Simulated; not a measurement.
# Rock-salt NbC, an end member of the NbC–TaC series (64 atoms): cost and accuracy of settings, part 2 of 2

Aim: see how far forces, energy and pressure of rock-salt NbC, an end member of the NbC–TaC series (64 atoms) move when the settings change, and what each change costs.

Kohn-Sham DFT, PBE, PAW (set soft_2), plane waves.

So far. Step 4 (Norm-conserving potentials (1116 eV)): Forces differ from the reference by 1.0 meV/Å r.m.s., 0.15 % of their size; the pressure by +0.021 GPa. It took 6.1 min and 11 cycles; the reference's time can't be set against it, since the two runs asked for unlike analyses. Step 5 (Functional revPBE): Forces differ from the reference by 5.3 meV/Å r.m.s., 0.75 % of their size; the pressure by +2.8 GPa.

### Step 6. Dispersion D3(BJ)+ATM

Semilocal functionals miss long-range dispersion, so a term for it is added. Such a term doesn't depend on the density, so the levels stay.

This step: Kohn-Sham DFT, PBE+D3(BJ) with three-body term, PAW (set soft_2), plane waves.

File input.yaml:

```yaml
crystal:
  lattice:
    - [8.94, 0.0, 0.0]
    - [0.0, 8.94, 0.0]
    - [0.0, 0.0, 8.94]
  atoms:
    [... the 64 atom lines of step 2 ...]
kpoints:
  mp_grid: { grid: [2, 2, 2] }
hamiltonian:
  xc: pbe
  dispersion: d3bjatm
scf:
  occupations: { method: gaussian, width: 0.05 }
output:
  forces: true
  stress: true
  populations: true
  dos:
    method: { smearing: { sigma: 0.1 } }
    de: 0.1
    projected: { site_lists: { C: [C], Nb: [Nb] } }
  eigenvalues: true
```

Launch:

```sh
$ dft run input.yaml --threads 4 --pin off --max-ram 8192MiB --backend cpu --events-out ev --progress --plain --runs-dir out
```

Numbers of over 12 decimals in the logs are rounded to 6 here.

Log:

```text
[...]
Crystal: 64 atoms, lattice volume = 714.517 Å³
Basis set: ecut = 420 eV, 13949 PW (Γ), exchange–correlation on 120×120×120 points (8 copies of the dense FFT grid, shifted against one another)
Bands: 336, of which v1, the nominal top of the filled ones, is band 272 counted from 1 (271 counted from 0)
Symmetry: 1 space group operations
[...]
k-points: 8
[...]
SCF iter   1: F=—  HF=-153762.642604 eV  |F-HF|=—  |Δ(HF+E_count)|=         —  Δρ=7.46e-3  dr2=6.25e-1  ethr=1.77e-3  ⟨swp⟩=4.4  Hψ=9731  notcnv=0  defer=120
[...]
SCF iter   6: F=—  HF=-153762.517727 eV  |F-HF|=—  |Δ(HF+E_count)|=   1.04e-4  Δρ=1.09e-5  dr2=6.53e-7  ethr=5.36e-9  ⟨swp⟩=3.0  Hψ=4631  notcnv=0  defer=330
SCF iter   7: F=-153762.517727 eV  HF=-153762.517727 eV  |F-HF|=2.48e-8  |Δ(HF+E_count)|=   7.89e-8  Δρ=2.39e-6  dr2=4.59e-8  ethr=1.84e-11  ⟨swp⟩=9.6  Hψ=10648  notcnv=0
SCF 1 converged in 7 iterations: F = -153762.517727 eV  dr2 = 4.59e-8
[...]
SCF converged after 7 iterations
Free energy (F): -153762.517727 eV
[...]
Internal energy: -153762.480025 eV  (E = F + TS)
E sigma→0 (E₀):  -153762.498876 eV
Entropy (-TS):   -0.037702 eV (-0.589 meV/atom)
Fermi energy:    18.558732 eV
[...]
Σ components = -153762.517727   (vs F -153762.517727, Δ=0.00e0)
--- Forces (eV/Å), atoms counted from 1 ---
  atom   1  Nb    -0.41888714     0.45457045    -0.46406701
  atom   2  C      0.21563804    -0.71800348    -0.45750371
  atom   3  Nb     0.61632535    -0.31893590     0.12951158
  atom   4  C      0.12495035    -1.21468873     0.35431036
[...]
atom  64  C      1.20157394    -0.93441505     0.94024913
  max |Σ_I F_I| component: 1.72e-5 eV/Å
--- Stress (GPa, compression-positive) ---
       -0.630494      -0.086917      -0.079358
       -0.086917      -0.368660       0.234372
       -0.079358       0.234372      -0.395425
  P = ⅓ Tr σ = -0.4649 GPa (-4.649 kbar)
--- Band table (eV; the first three rows and the last of 8) ---
[...]
--- Löwdin populations: 64 sites ---
  site symbol       q [e]
     0     Nb     12.3069
     1      C      4.6715
     2     Nb     12.2909
[...]
63      C      4.6284
  spilling = 0.002799 (of n_electrons = 544.000000)
```

Wall time 80 s (4 threads of Arm Neoverse V2, shared host); peak memory 5.1 GiB.

Forces differ from the reference by 1.2 meV/Å r.m.s., 0.17 % of their size; the pressure by -6.0 GPa.

### Step 7. What each setting buys

Differences are against the plane-wave reference (Kohn-Sham DFT, PBE, PAW (set soft_2), plane waves), whose r.m.s. force component is 0.702 eV/Å. Times are for 4 threads of Arm Neoverse V2, shared host. The reference's time includes grids, which some other runs skip.

| run | Δ force, r.m.s. (meV/Å) | share of r.m.s. force (%) | Δ pressure (GPa) | cycles | time | host memory (GiB) |
| --- | --- | --- | --- | --- | --- | --- |
| reference | - | - | - | 7 | 86 s | 5.1 |
| functional RPBE | 7.00 | 0.998 | 3.80 | 7 | 81 s | 5.1 |
| norm-conserving potentials (1116 eV) | 1.02 | 0.146 | 0.0206 | 11 | 6.1 min | 6.7 |
| functional revPBE | 5.29 | 0.754 | 2.77 | 7 | 78 s | 5.1 |
| dispersion D3(BJ)+ATM | 1.20 | 0.171 | -5.96 | 7 | 80 s | 5.1 |

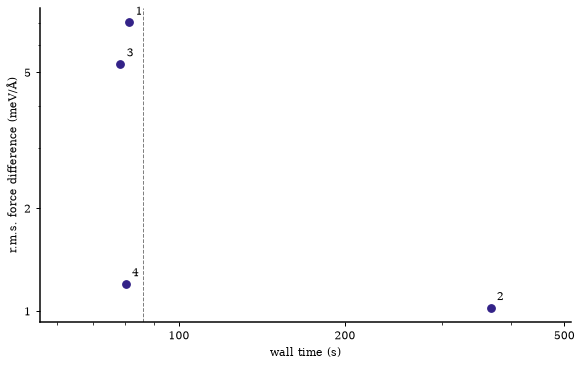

Force difference from the reference against wall time; the dashed line marks the reference's time. Points: 1 functional RPBE; 2 norm-conserving potentials (1116 eV); 3 functional revPBE; 4 dispersion D3(BJ)+ATM.

### Step 8. The reference in detail

With the settings judged, the reference run is read for its physics.

Length of the force by element:

| element | coordination | atoms | mean length of the force (eV/Å) | spread | least | most |
| --- | --- | --- | --- | --- | --- | --- |
| C | all | 32 | 1.19 | 0.508 | 0.562 | 2.38 |
| Nb | all | 32 | 1.09 | 0.300 | 0.590 | 1.95 |

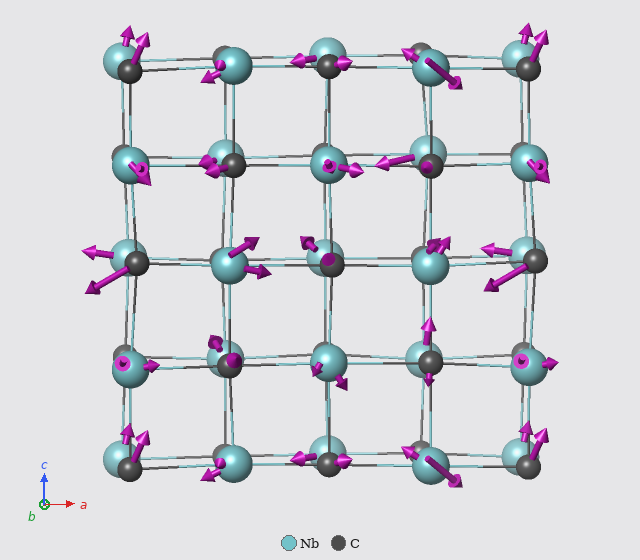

Forces as arrows; the longest in the cell is 2.38 eV/Å. Drawn is a slice 4 Å thick, seen along the normal of the ac plane.

Löwdin charges by element (they lack the spilled electrons, 0.024 e an atom on average):

| element | coordination | atoms | mean charge (e) | spread | least | most |
| --- | --- | --- | --- | --- | --- | --- |
| C | all | 32 | -0.650 | 0.0191 | -0.697 | -0.609 |
| Nb | all | 32 | 0.697 | 0.0177 | 0.657 | 0.731 |

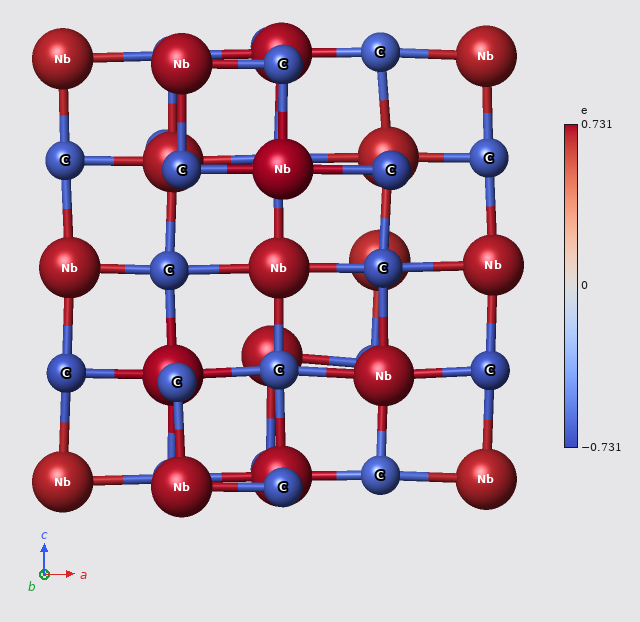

Atoms coloured by Löwdin charge. Drawn is a slice 4 Å thick, seen along the normal of the ac plane.

Density of states as counts of states in windows of 1 eV (from the Fermi level), total and the larger projections:

| from (eV) | to (eV) | total | Nb d | C p | Nb s | C s |
| --- | --- | --- | --- | --- | --- | --- |
| -18 | -14 | 0.0 | 0.0 | 0.0 | 0.0 | 0.0 |
| -14 | -13 | 0.2 | 0.0 | 0.0 | 0.2 | 0.1 |
| -13 | -12 | 4.6 | 0.1 | 0.1 | 2.5 | 1.8 |
| -12 | -11 | 27.1 | 8.1 | 0.3 | 4.1 | 13.8 |
| -11 | -10 | 30.8 | 7.8 | 0.4 | 2.2 | 19.2 |
| -10 | -9 | 1.4 | 0.1 | 0.0 | 0.0 | 1.2 |
| -9 | -8 | 0.0 | 0.0 | 0.0 | 0.0 | 0.0 |
| -8 | -7 | 1.0 | 0.4 | 0.4 | 0.2 | 0.0 |
| -7 | -6 | 14.7 | 6.3 | 6.3 | 1.6 | 0.3 |
| -6 | -5 | 29.2 | 11.9 | 13.8 | 2.3 | 0.6 |
| -5 | -4 | 73.5 | 34.9 | 34.4 | 1.0 | 1.1 |
| -4 | -3 | 56.7 | 27.9 | 26.7 | 0.2 | 0.6 |
| -3 | -2 | 10.5 | 5.5 | 4.5 | 0.1 | 0.1 |
| -2 | -1 | 11.2 | 5.1 | 5.7 | 0.0 | 0.0 |
| -1 | 0 | 27.3 | 16.6 | 9.6 | 0.2 | 0.4 |
| 0 | 1 | 18.3 | 15.1 | 2.5 | 0.1 | 0.3 |
| 1 | 2 | 46.5 | 35.2 | 9.2 | 0.5 | 0.8 |

The stored curve holds about 288 of the 544 electrons; the rest, give or take the few that broadening carries across the Fermi level, lie in deeper levels below its range.

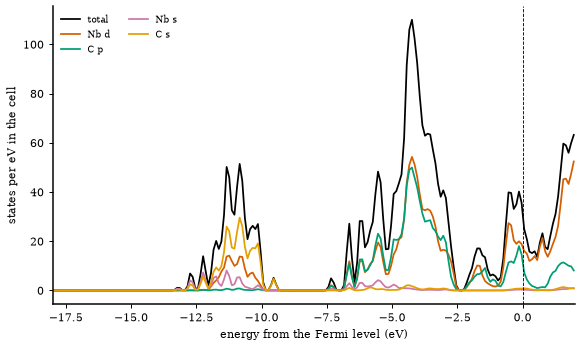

Total and projected density of states, with the broadening of the input.

The levels nearest the highest filled one (over half full), pooled over k-points and spins:

| level less the highest filled one (eV) | occupation |
| --- | --- |
| -0.0382 | 1.79 |
| -0.0304 | 1.70 |
| -0.029 | 1.68 |
| -0.0214 | 1.56 |
| -0.0098 | 1.34 |
| 0 | 1.13 |
| 0.0079 | 0.957 |
| 0.009 | 0.933 |
| 0.0264 | 0.564 |
| 0.0291 | 0.513 |
| 0.0442 | 0.28 |
| 0.0563 | 0.155 |

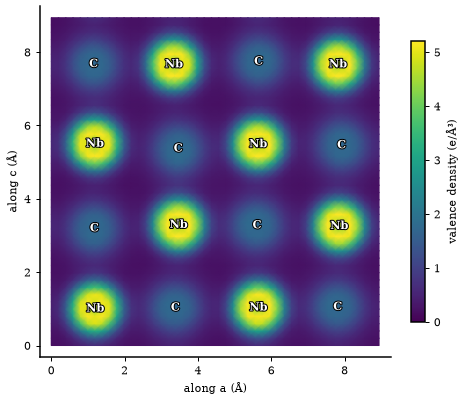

Valence density in the ac plane at fractional y = 0.001, with atoms of Nb and C within 0.2 Å of it. It is the smooth field of the valence electrons, not physical close to the nuclei. The map starts off the cell's origin, so that atoms lie inside it.

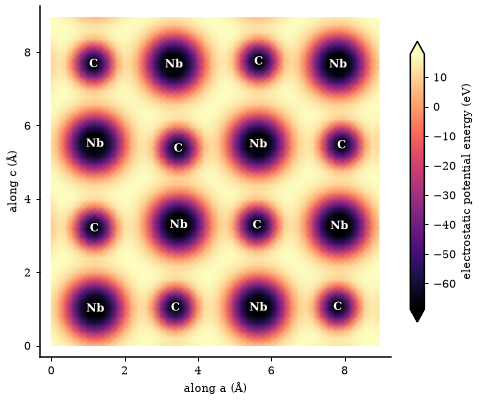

Electrostatic potential energy in the ac plane at fractional y = 0.001, with atoms of Nb and C within 0.2 Å of it. With pseudopotentials it is smooth inside the atoms' cores, unlike the true potential. The map starts off the cell's origin, so that atoms lie inside it.

Mean Löwdin charges: C -0.65, Nb +0.70 e. Within 0.4 eV of the Fermi level the largest share is Nb d (62 % of the projected weight).

### Step 9. Distances and neighbours

Bonds and neighbours are counted at the geometry of the runs.

Density 7.80 g/cm³, 11.16 Å³ an atom.

g(r), total and by pair (bins of 0.2 Å):

| r (Å) | total | C-C | C-Nb | Nb-Nb |
| --- | --- | --- | --- | --- |
| 2.00 | 0.19 | 0.00 | 0.39 | 0.00 |
| 2.20 | 4.05 | 0.00 | 8.11 | 0.00 |
| 2.40 | 1.09 | 0.00 | 2.19 | 0.00 |
| 2.60 | 0.00 | 0.00 | 0.00 | 0.00 |
| 2.80 | 0.00 | 0.00 | 0.00 | 0.00 |
| 3.00 | 1.03 | 2.25 | 0.00 | 1.85 |
| 3.20 | 4.21 | 8.22 | 0.00 | 8.62 |
| 3.40 | 0.10 | 0.20 | 0.00 | 0.20 |
| 3.60 | 0.03 | 0.00 | 0.06 | 0.00 |
| 3.80 | 1.51 | 0.00 | 3.01 | 0.00 |
| 4.00 | 0.84 | 0.00 | 1.67 | 0.00 |
| 4.20 | 0.01 | 0.00 | 0.00 | 0.03 |
| 4.40 | 0.95 | 1.92 | 0.00 | 1.87 |
| 4.60 | 0.38 | 0.75 | 0.00 | 0.77 |
| 4.80 | 0.33 | 0.00 | 0.67 | 0.00 |
| 5.00 | 3.60 | 0.00 | 7.21 | 0.00 |
| 5.20 | 0.34 | 0.00 | 0.67 | 0.04 |
| 5.40 | 2.32 | 4.69 | 0.00 | 4.61 |
| 5.60 | 1.22 | 2.42 | 0.00 | 2.47 |
| 5.80 | 0.00 | 0.02 | 0.00 | 0.00 |
| 6.00 | 0.00 | 0.00 | 0.00 | 0.00 |
| 6.20 | 0.51 | 1.07 | 0.00 | 0.95 |
| 6.40 | 0.82 | 1.57 | 0.01 | 1.70 |
| 6.60 | 1.39 | 0.03 | 2.76 | 0.01 |
| 6.80 | 1.59 | 0.04 | 3.15 | 0.02 |
| 7.00 | 1.41 | 2.81 | 0.01 | 2.81 |
| 7.20 | 0.82 | 1.42 | 0.20 | 1.44 |
| 7.40 | 1.64 | 0.00 | 3.27 | 0.00 |

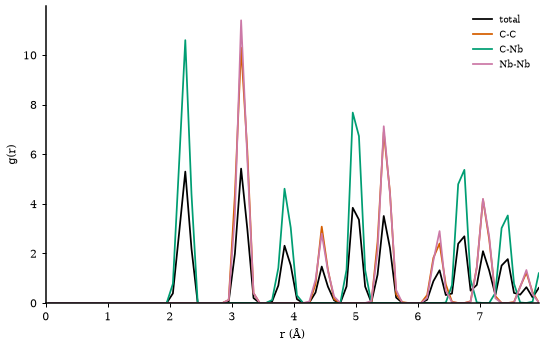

Pair distribution functions.

Bonds by pair of elements; cutoffs follow the first minimum of g(r), held within bounds set by covalent radii, and pairs that aren't listed don't count as bonded:

| pair A-B | cutoff (Å) | bonds | mean length (Å) | spread (Å) | shortest (Å) | B about A | A about B |
| --- | --- | --- | --- | --- | --- | --- | --- |
| C-Nb | 2.81 | 192 | 2.24 | 0.069 | 2.07 | 6 | 6 |

How many atoms have how many bonded neighbours:

| element | mean | 6 |
| --- | --- | --- |
| C | 6 | 32 |
| Nb | 6 | 32 |

First main peaks of g(r), for some of the pairs, lie near 3.16 Å (C-C), 2.23 Å (C-Nb) and 3.16 Å (Nb-Nb). Counting bonds as in the table, all C atoms have 6 and all Nb atoms have 6 bonded neighbours.

A closer look about C50, which bears the longest force: 13 atoms, nearest first, numbered in the order of the input, with positions taken from that point.

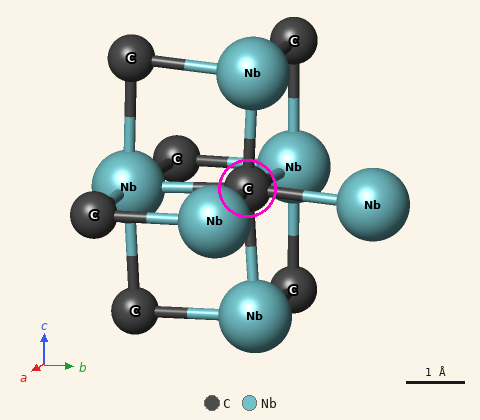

The atoms of the table, within 3.1 Å (arrows a, b, c point along x, y, z); some may hide others; the central atom is ringed.

| atom | x | y | z | distance (Å) | bonds | Löwdin charge (e) | Fx | Fy | Fz (eV/Å) |
| --- | --- | --- | --- | --- | --- | --- | --- | --- | --- |
| C50 | 0.00 | 0.00 | 0.00 | 0.00 | 6 | -0.61 | 1.55 | 1.24 | -1.32 |
| Nb49 | -2.08 | 0.15 | -0.02 | 2.08 | 6 | 0.71 | -1.09 | -0.66 | -0.12 |
| Nb53 | 0.08 | 0.13 | 2.09 | 2.10 | 6 | 0.71 | 0.16 | -0.24 | 1.19 |
| Nb39 | 0.07 | -2.18 | -0.10 | 2.18 | 6 | 0.70 | -0.71 | 0.00 | 0.46 |
| Nb17 | 2.24 | 0.15 | -0.11 | 2.25 | 6 | 0.68 | 0.21 | 0.12 | 0.87 |
| Nb61 | 0.18 | 0.20 | -2.24 | 2.26 | 6 | 0.68 | -1.68 | -0.50 | -0.32 |
| Nb55 | 0.06 | 2.34 | -0.11 | 2.35 | 6 | 0.68 | 0.16 | 0.02 | 0.98 |
| C40 | -2.20 | -2.05 | -0.07 | 3.01 | 6 | -0.64 | 0.63 | -0.71 | 0.22 |
| C36 | 0.07 | -2.13 | 2.21 | 3.07 | 6 | -0.66 | -0.07 | -0.06 | -0.57 |
| C8 | 2.27 | -2.08 | -0.15 | 3.08 | 6 | -0.65 | 0.54 | -0.59 | 1.33 |
| C54 | -2.13 | 0.13 | 2.22 | 3.09 | 6 | -0.63 | -0.31 | 0.04 | -0.57 |
| C44 | 0.08 | -2.06 | -2.32 | 3.10 | 6 | -0.67 | -0.19 | -0.54 | 0.00 |
| C62 | -2.15 | 0.12 | -2.25 | 3.12 | 6 | -0.67 | 0.26 | 0.53 | -0.55 |

The column of bonds counts only the pairs C-Nb within 2.81 Å; other neighbours, such as metal atoms beside each other in a compound, aren't counted, and periodic images can show an atom twice.

### Step 10. Summary of results

```json
{
 "free energy per atom": "-2402.0956 eV/atom",
 "density": "7.803 g/cm³",
 "pressure": "5.492 GPa",
 "r.m.s. force component": "0.7019 eV/Å",
 "wall time of the 5 DFT runs": "12 min"
}
```

In words: Changes of model move the forces as follows: norm-conserving potentials (1116 eV) (0.15 %), dispersion D3(BJ)+ATM (0.17 %), functional revPBE (0.75 %) and functional RPBE (1.00 %). No finished run tests a higher cutoff or a denser k-mesh on its own, so convergence there is open, and in a cell without a clear gap sampling can be the largest error.

19 levels are partly filled, by over 2 % (on the run's k-points): no clear gap opens at this level. Counting bonds as in the table, all C atoms have 6 and all Nb atoms have 6 bonded neighbours.

What to keep in mind: The geometry was built by rule, was displaced at random and isn't relaxed at this level: its force components are 0.70 eV/Å r.m.s. The pressure of 5.5 GPa belongs to a cell and atoms that aren't relaxed at this level.

[Logs are printed without paths, hosts, clocks, repeated set-up lines and the standing remarks that a program may print on its own settings, such as how far it seeks lower states.]

[Hosts, paths, dates, database ids (printed as entryN), source tags and the programs' standing remarks are cut or masked in the printed files.]
